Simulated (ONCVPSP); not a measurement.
# Zinc: generating and testing an ONCV potential

Do these settings give a usable potential? It is generated, then checked for transferability, scattering, ghosts and hardness.

Method: ONCVPSP 4.0.1.1 (patched build), PBE, scalar-relativistic.

## (1) The design

Typed settings, in words:

```json
{
 "element": "zinc (Zn, Z = 30)",
 "type": "optimised norm-conserving Vanderbilt (ONCV)",
 "frozen core": "[Ne]",
 "valence charge": "20",
 "reference configuration": "3s2 3p6 3d10 4s1.5 (charge +0.5)",
 "partial waves": "3s+4s: rc 0.95 bohr, ncon 3, nbas 6, qcut 11.3 1/bohr, 3 projectors, debl 0.3 Ha; 3p: rc 0.75 bohr, ncon 3, nbas 7, qcut 11.2 1/bohr, 2 projectors, debl 2.6 Ha; 3d: rc 1.05 bohr, ncon 5, nbas 10, qcut 14 1/bohr, 3 projectors, debl 2.6 Ha; f scattering state at 0.04 Ha: rc 1.15 bohr, ncon 4, nbas 8, qcut 11.2 1/bohr, 2 projectors, debl 1.5 Ha",
 "local potential": "polynomial inside 0.70 bohr (lpopt 4, dvloc0 0 Ha)",
 "core correction": "Teter function, fcfact 2.5, rcfact 1.3"
}
```

## (2) Generating the potential

Input file Zn.dat:

```
# ATOM AND REFERENCE CONFIGURATION
# atsym  z   nc   nv     iexc    psfile
  Zn 30.00    3    4        4      upf
#
#   n    l    f
    1    0    2.00
    2    0    2.00
    2    1    6.00
    3    0    2.00
    3    1    6.00
    3    2   10.00
    4    0    1.50
#
# PSEUDOPOTENTIAL AND OPTIMIZATION
# lmax
    3
#
#   l,   rc,      ep,       ncon, nbas, qcut
    0    0.95    0.00    3    6   11.30
    1    0.75    0.00    3    7   11.20
    2    1.05    0.00    5   10   14.00
    3    1.15    0.04    4    8   11.20
#
# LOCAL POTENTIAL
# lloc, lpopt,  rc(5),   dvloc0
    4    4    0.70    0.00
#
# VANDERBILT-KLEINMAN-BYLANDER PROJECTORs
# l, nproj, debl
    0    3    0.30
    1    2    2.60
    2    3    2.60
    3    2    1.50
#
# MODEL CORE CHARGE
# icmod, fcfact, rcfact
    3    2.50    1.30
#
# LOG DERIVATIVE ANALYSIS
# epsh1, epsh2, depsh
   -6.00    5.00    0.04
#
# OUTPUT GRID
# rlmax, drl
    6.00    0.01
#
# TEST CONFIGURATIONS
# ncnf
    4
# nvcnf
#   n    l    f
    4
    3    0    2.00
    3    1    6.00
    3    2   10.00
    4    0    2.00
#
    4
    3    0    2.00
    3    1    6.00
    3    2   10.00
    4    0    1.00
#
    4
    3    0    2.00
    3    1    6.00
    3    2   10.00
    4    0    0.00
#
    4
    3    0    2.00
    3    1    5.00
    3    2   10.00
    4    0    2.00
#
```

Started as:

```console
$ oncvpsp.x < Zn.dat > Zn.out
```

What the program wrote to Zn.out (without the consistency checks and plot data):

```text
ONCVPSP  (Optimized Norm-Conservinng Vanderbilt PSeudopotential)
scalar-relativistic version 4.0.1.1, modified

#   n    l    f        energy (Ha)
    1    0    2.00    -3.5023462E+02
    2    0    2.00    -4.2734871E+01
    2    1    6.00    -3.7064580E+01
    3    0    2.00    -4.9188384E+00
    3    1    6.00    -3.2348861E+00
    3    2   10.00    -5.4168224E-01
    4    0    1.50    -3.6163465E-01

Reference configufation results
  iterations    28
  all-electron total energy (Ha)   -1.79587392D+03

Begin loop to  construct optimized pseudo wave functions
and semi-local pseudopoentials for all angular momenta

WARNING wellstate: negative energy specified for n= 5 l=  0
WARNING scattering state with energy  0.25000000
WARNING will be used for the first projector

   Wellstate for l =  0  n =  5
     eigenvalue =   0.2500
     asymptotic potential =   0.7500
     half-point radius =  5.7503

Calculating optimized projector #   1

 for l=   0

    Fraction of norm inside rc  0.859330
    Optimizing pswf for qcut=  11.30 a_B^-1,  ecut=  63.90 Ha
    Residual kinetic energy error=  4.04D-05 Ha

    Energy error per electron        Cutoff
         Ha          eV             Ha
         0.01000     0.27211       40.11
         0.00100     0.02721       51.21
         0.00010     0.00272       59.53
         0.00001     0.00027      123.09

Calculating optimized projector #   2

 for l=   0

    Fraction of norm inside rc  0.028989
    Optimizing pswf for qcut=  11.30 a_B^-1,  ecut=  63.90 Ha
    Residual kinetic energy error=  1.02D-05 Ha

    Energy error per electron        Cutoff
         Ha          eV             Ha
         0.01000     0.27211       25.62
         0.00100     0.02721       43.49
         0.00010     0.00272       54.86
         0.00001     0.00027       64.32

Calculating optimized projector #   3

 for l=   0

    Fraction of norm inside rc  0.014915
    Optimizing pswf for qcut=  11.30 a_B^-1,  ecut=  63.90 Ha
    Residual kinetic energy error=  6.54D-06 Ha

    Energy error per electron        Cutoff
         Ha          eV             Ha
         0.01000     0.27211       12.04
         0.00100     0.02721       40.62
         0.00010     0.00272       52.97
         0.00001     0.00027       62.23

WARNING wellstate: negative energy specified for n= 4 l=  1
WARNING scattering state with energy  0.25000000
WARNING will be used for the first projector

   Wellstate for l =  1  n =  4
     eigenvalue =   0.2500
     asymptotic potential =   0.7500
     half-point radius =  2.3964

Calculating optimized projector #   1

 for l=   1

    Fraction of norm inside rc  0.611610
    Optimizing pswf for qcut=  11.22 a_B^-1,  ecut=  62.95 Ha
    Residual kinetic energy error=  1.88D-04 Ha

    Energy error per electron        Cutoff
         Ha          eV             Ha
         0.01000     0.27211       37.83
         0.00100     0.02721       46.93
         0.00010     0.00272      164.03
         0.00001     0.00027      394.46

Calculating optimized projector #   2

 for l=   1

    Fraction of norm inside rc  0.040568
    Optimizing pswf for qcut=  11.22 a_B^-1,  ecut=  62.95 Ha
    Residual kinetic energy error=  2.51D-05 Ha

    Energy error per electron        Cutoff
         Ha          eV             Ha
         0.01000     0.27211       29.36
         0.00100     0.02721       39.91
         0.00010     0.00272       48.68
         0.00001     0.00027      113.88

   Wellstate for l =  2  n =  5
     eigenvalue =   2.0583
     asymptotic potential =   2.5583
     half-point radius =  3.2462

   Wellstate for l =  2  n =  6
     eigenvalue =   4.6583
     asymptotic potential =   5.1583
     half-point radius =  2.9228

Calculating optimized projector #   1

 for l=   2

    Fraction of norm inside rc  0.706808
    Optimizing pswf for qcut=  13.99 a_B^-1,  ecut=  97.81 Ha
    Residual kinetic energy error=  1.25D-04 Ha

    Energy error per electron        Cutoff
         Ha          eV             Ha
         0.01000     0.27211       75.03
         0.00100     0.02721       87.29
         0.00010     0.00272      102.97
         0.00001     0.00027      321.21

Calculating optimized projector #   2

 for l=   2

    Fraction of norm inside rc  0.049676
    Optimizing pswf for qcut=  13.99 a_B^-1,  ecut=  97.81 Ha
    Residual kinetic energy error=  6.73D-05 Ha

    Energy error per electron        Cutoff
         Ha          eV             Ha
         0.01000     0.27211       67.32
         0.00100     0.02721       83.14
         0.00010     0.00272       95.60
         0.00001     0.00027      176.43

Calculating optimized projector #   3

 for l=   2

    Fraction of norm inside rc  0.044995
    Optimizing pswf for qcut=  13.99 a_B^-1,  ecut=  97.81 Ha
    Residual kinetic energy error=  2.06D-04 Ha

    Energy error per electron        Cutoff
         Ha          eV             Ha
         0.01000     0.27211       72.72
         0.00100     0.02721       88.82
         0.00010     0.00272      102.83
         0.00001     0.00027      187.69

   Wellstate for l =  3  n =  4
     eigenvalue =   0.0400
     asymptotic potential =   0.5400
     half-point radius = 32.7115

   Wellstate for l =  3  n =  5
     eigenvalue =   1.5400
     asymptotic potential =   2.0400
     half-point radius =  4.5513

Calculating optimized projector #   1

 for l=   3

    Fraction of norm inside rc  0.000001
    Optimizing pswf for qcut=  11.19 a_B^-1,  ecut=  62.59 Ha
    Residual kinetic energy error=  4.26D-11 Ha

    Energy error per electron        Cutoff
         Ha          eV             Ha
         0.01000     0.27211        0.17
         0.00100     0.02721        0.39
         0.00010     0.00272        0.81
         0.00001     0.00027        2.06

Calculating optimized projector #   2

 for l=   3

    Fraction of norm inside rc  0.008286
    Optimizing pswf for qcut=  11.19 a_B^-1,  ecut=  62.59 Ha
    Residual kinetic energy error=  9.05D-07 Ha

    Energy error per electron        Cutoff
         Ha          eV             Ha
         0.01000     0.27211        8.31
         0.00100     0.02721       22.39
         0.00010     0.00272       38.88
         0.00001     0.00027       52.01

Construct Vanderbilt / Kleinmman-Bylander projectors

B matrix Hermiticity error, ll=   0
   1   2    6.1774E-04
   1   3   -5.1321E-04
   2   3    1.6198E-05

  Orthonormal projector coefficients  1.1786E+02  1.5954E+01  3.0983E+00

B matrix Hermiticity error, ll=   1
   1   2    5.4081E-04

  Orthonormal projector coefficients  6.4738E+00  1.8494E+00

B matrix Hermiticity error, ll=   2
   1   2   -2.9780E-04
   1   3    5.0225E-04
   2   3    1.0614E-04

  Orthonormal projector coefficients -4.2901E+01 -1.3284E+01 -3.7157E+00

B matrix Hermiticity error, ll=   3
   1   2    2.4376E-08

  Orthonormal projector coefficients -5.8128E+00 -1.3514E+00

Model core correction analysis
  based on d2Exc/dn_idn_j

d2excae - all-electron derivatives

   -4.417621D-02   -4.103388D-02   -3.019515D-02   -2.053555D-03
   -4.103404D-02   -3.951311D-02   -2.981457D-02   -2.452824D-03
   -3.019549D-02   -2.981476D-02   -2.768290D-02   -7.001008D-03
   -2.053327D-03   -2.452365D-03   -6.999216D-03   -3.789726D-02

d2excps - pseudofunction derivatives with no core correction

   -4.701201D-02   -4.199233D-02   -3.285450D-02   -2.372778D-03
   -4.199286D-02   -4.010403D-02   -3.275395D-02   -2.556493D-03
   -3.285500D-02   -3.275409D-02   -2.933487D-02   -7.085936D-03
   -2.372305D-03   -2.556036D-03   -7.084146D-03   -3.792399D-02

rms 2nd derivative error    1.670009E-03

rmatch, rhocmatch    0.3363   89.3578

Teter function model core charge with specified parameters

d2excps - pseudofunction derivatives with core correction

   -4.144829D-02   -3.968342D-02   -3.209955D-02   -1.986725D-03
   -3.968344D-02   -3.872400D-02   -3.211303D-02   -2.398743D-03
   -3.209970D-02   -3.211315D-02   -2.889947D-02   -7.036445D-03
   -1.986485D-03   -2.398279D-03   -7.034654D-03   -3.789733D-02

rms 2nd derivative error    1.392564E-03

Pseudoatom total energy -224.823402

Diagnostic tests using Vanderbilt-Kleinman-Bylander pseudopotentials
  1 or more projectors used as specified by nproj input data

   l    rcore       rmatch      e in        delta e   norm test  slope test

   0   0.9522510   0.9811634  -4.9188384   0.0000416   1.0002582   1.0002788
   0   0.9522510   0.9811634  -0.3616347   0.0000140   1.0001050   1.0000917
   0   0.9522510   0.9811634   0.2500000   0.0000815   1.0006065   1.0006065

   1   0.7541022   0.7769984  -3.2348861   0.0000380   1.0002482   1.0003951
   1   0.7541022   0.7769984   0.2500000   0.0001899   1.0005772   1.0005772

   2   1.0541857   1.0861931  -0.5416822  -0.0000251   1.0001703   1.0001643
   2   1.0541857   1.0861931   2.0583178   0.0000131   1.0003988   1.0003988
   2   1.0541857   1.0861931   4.6583178   0.0001577   1.0004533   1.0004533

   3   1.1531527   1.1881649   0.0400000   0.0000585   1.0000724   1.0000724
   3   1.1531527   1.1881649   1.5400000   0.0000942   1.0001104   1.0001104

 Testing for bound ghosts
   n   l    E NL Schr. Eq   E Basis Diag.   E Cutoff

   1   0       -4.918797       -4.918798    208.56
   2   0       -0.361621        0.077296    208.56

   2   1       -3.234848       -3.229372    390.17

   3   2       -0.541707       -0.532286    609.69

 Testing for highly-localized positive-energy ghosts
       l    <radius>/rc     E Basis Diag.   E Cutoff

       0        0.515649       62.689425    208.56  WARNING - GHOST(+)

       0        0.357771      218.503706    208.56  WARNING - GHOST(+)

Test configuration 0

   n   l     f        eae           eps        diff
   1   0  2.0000 -350.23462432
   2   0  2.0000  -42.73487074
   2   1  6.0000  -37.06457964
   3   0  2.0000   -4.91883836   -4.91879676    4.16D-05
   3   1  6.0000   -3.23488610   -3.23484807    3.80D-05
   3   2 10.0000   -0.54168224   -0.54170732   -2.51D-05
   4   0  1.5000   -0.36163465   -0.36162065    1.40D-05

    Total energies and differences
      AE_ref= -1.79587392D+03  AE_tst= -1.79587392D+03  dif=  0.00D+00
      PS_ref= -2.24823402D+02  PS_tst= -2.24823402D+02  dif=  3.38D-12
      PSP excitation error= -3.38D-12

Test configuration 1

   n   l     f        eae           eps        diff
   1   0  2.0000 -350.06445616
   2   0  2.0000  -42.56792348
   2   1  6.0000  -36.89736575
   3   0  2.0000   -4.74920109   -4.74924459   -4.35D-05
   3   1  6.0000   -3.06498485   -3.06504337   -5.85D-05
   3   2 10.0000   -0.37265387   -0.37262955    2.43D-05
   4   0  2.0000   -0.21971926   -0.21972220   -2.95D-06

    Total energies and differences
      AE_ref= -1.79587392D+03  AE_tst= -1.79601874D+03  dif= -1.45D-01
      PS_ref= -2.24823402D+02  PS_tst= -2.24968235D+02  dif= -1.45D-01
      PSP excitation error=  1.22D-05

Test configuration 2

   n   l     f        eae           eps        diff
   1   0  2.0000 -350.42135238
   2   0  2.0000  -42.91734076
   2   1  6.0000  -37.24740084
   3   0  2.0000   -5.10449800   -5.10436083    1.37D-04
   3   1  6.0000   -3.42081080   -3.42065456    1.56D-04
   3   2 10.0000   -0.72618666   -0.72627419   -8.75D-05
   4   0  1.0000   -0.51441851   -0.51437457    4.39D-05

    Total energies and differences
      AE_ref= -1.79587392D+03  AE_tst= -1.79565534D+03  dif=  2.19D-01
      PS_ref= -2.24823402D+02  PS_tst= -2.24604812D+02  dif=  2.19D-01
      PSP excitation error= -9.22D-06

Test configuration 3

   n   l     f        eae           eps        diff
   1   0  2.0000 -350.83756540
   2   0  2.0000  -43.32207430
   2   1  6.0000  -37.65307431
   3   0  2.0000   -5.51656336   -5.51624134    3.22D-04
   3   1  6.0000   -3.83325218   -3.83282565    4.27D-04
   3   2 10.0000   -1.13393886   -1.13420550   -2.67D-04

    Total energies and differences
      AE_ref= -1.79587392D+03  AE_tst= -1.79497759D+03  dif=  8.96D-01
      PS_ref= -2.24823402D+02  PS_tst= -2.23927079D+02  dif=  8.96D-01
      PSP excitation error=  9.89D-06

Test configuration 4

   n   l     f        eae           eps        diff
   1   0  2.0000 -350.91284551
   2   0  2.0000  -43.29266520
   2   1  6.0000  -37.63545414
   3   0  2.0000   -5.41629213   -5.41795037   -1.66D-03
   3   1  5.0000   -3.72554651   -3.72490112    6.45D-04
   3   2 10.0000   -0.99578814   -0.99686152   -1.07D-03
   4   0  2.0000   -0.58742973   -0.58730713    1.23D-04

    Total energies and differences
      AE_ref= -1.79587392D+03  AE_tst= -1.79263663D+03  dif=  3.24D+00
      PS_ref= -2.24823402D+02  PS_tst= -2.21585200D+02  dif=  3.24D+00
      PSP excitation error= -9.06D-04
```

Run time: 6.2 s. Hardware: 1 thread of Neoverse-V2, shared host.

The projector energies used in the s channel were -4.919, -0.362, 0.250 Ha; the program set a typed value aside. The projector energies used in the p channel were -3.235, 0.250 Ha; the program set a typed value aside.

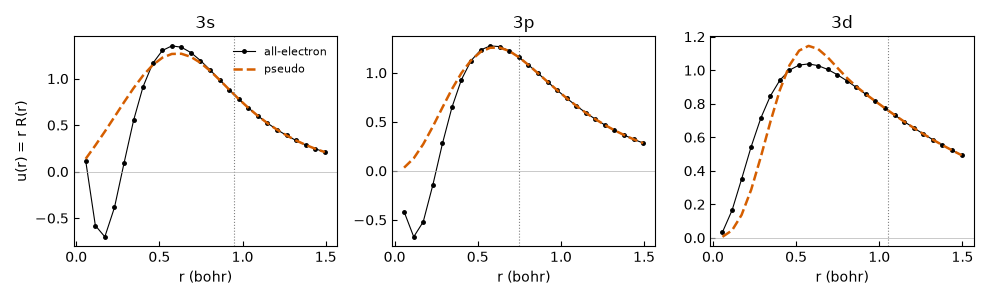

All-electron and pseudo partial waves (3s, 3p, 3d), with the matching radii dotted. The curves join 26 sampled radii, too few to resolve the innermost nodes.

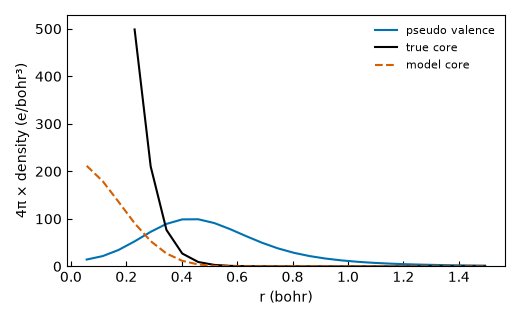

Valence density, true core and model core. The true core is left out near the nucleus, where the program caps it.

## (3) The configuration tests of the same run

Excitation and ionisation energies from 3s2 3p6 3d10 4s1.5, with the error of the potential.

| valence configuration | charge | ΔE all-electron (eV) | error AE − PS (meV) |
| --- | --- | --- | --- |
| 3s2 3p6 3d10 4s2 | 0 | -3.941 | +0.3 |
| 3s2 3p6 3d10 4s1 | +1 | 5.948 | -0.3 |
| 3s2 3p6 3d10 4s0 | +2 | 24.390 | +0.3 |
| 3s2 3p5 3d10 4s2 | +1 | 88.091 | -25 |

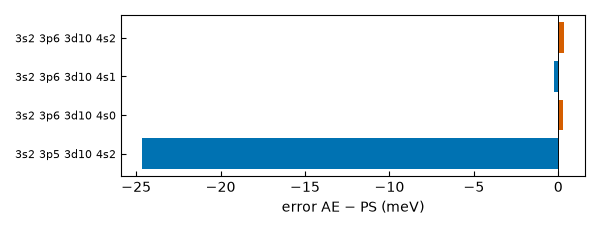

Error of the potential in each test configuration.

## (4) Scattering by logarithmic derivatives

Taken from the files of the generation run. The phase is arctan(r·R′/R) of the radial function R, unwrapped, with energies in Ha. A pole is an energy at which the radial function vanishes at the test radius. The pseudo phase is shifted by a multiple of π to meet the all-electron one at the reference energy. Levels narrower than the energy grid can be missing from the poles. The last column is the largest difference on the grid between −0.5 and +0.5 Ha.

| channel | radius (bohr) | reference (Ha) | poles AE | poles PS | window around the reference with phases within 0.05 rad (Ha) | largest difference near zero (rad) |
| --- | --- | --- | --- | --- | --- | --- |
| s | 0.96 | -0.36 | -2.61 | -2.61 | the whole range | 0.000 |
| p | 0.76 | -3.23 | 3.82 | 3.82 | the whole range | 0.000 |
| d | 1.07 | -0.54 | 1.03 | 1.03 | the whole range | 0.000 |
| f | 1.17 | 0.04 | none | none | the whole range | 0.000 |

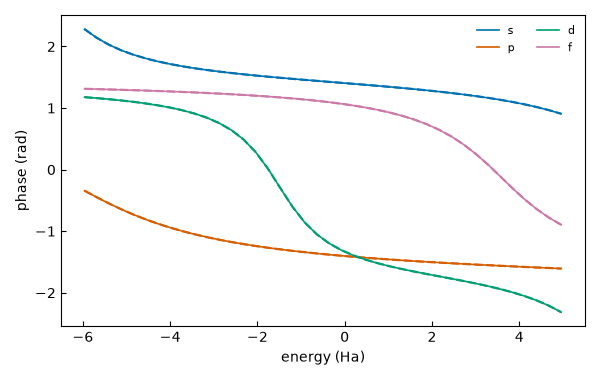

All-electron (solid) and pseudo (dashed) phases against energy.

## (5) Convergence and ghost test

Read off the output, the cutoffs (Ha) at which the residual kinetic energy of the hardest occupied pseudo-wave falls to 1 and 0.1 mHa per electron: 87 Ha and 164 Ha.

The program's own ghost test: no bound ghost flagged; GHOST(+) flagged for s at 1705.9 eV, s at 5945.8 eV.

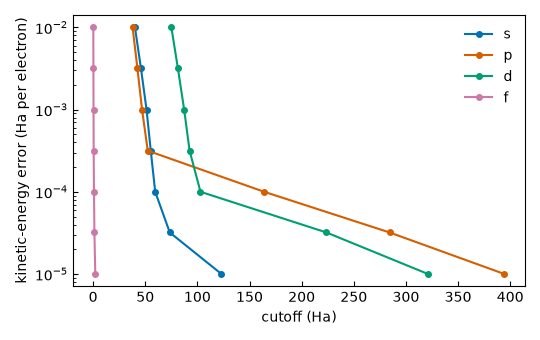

Convergence profile of the first projector's wave in each channel.

## (6) What came out

| quantity | value |
| --- | --- |
| cutoffs for 1 and 0.1 mHa per electron, occupied waves | 87 Ha and 164 Ha |
| bound ghosts | none found |
| GHOST(+) flags | s at 1706 eV (1 near or above the test basis's cutoff) |
| largest test error (AE − PS) | -25 meV, for 3s2 3p5 3d10 4s2 |
| largest phase difference near zero energy, channels read | 0.000 rad |
| rms error of d²Exc/dn², without and with the model core | 1.67 and 1.39 mHa |
| projector energies reset by the program | s: -4.919, -0.362, 0.250 Ha; p: -3.235, 0.250 Ha |

What this shows: By total energies transferability is good: the largest error is 25 meV on 88.1 eV, for 3s2 3p5 3d10 4s2. By its cutoff, 87 Ha for the looser tolerance, it is very hard. At the looser tolerance the 3d wave is the slowest; 3s needs 51 Ha. It is free of bound ghosts as far as tested. Near zero energy the phases of the channels with partial waves agree within 0.001 rad. The program also flags highly localised states, GHOST(+) (s).
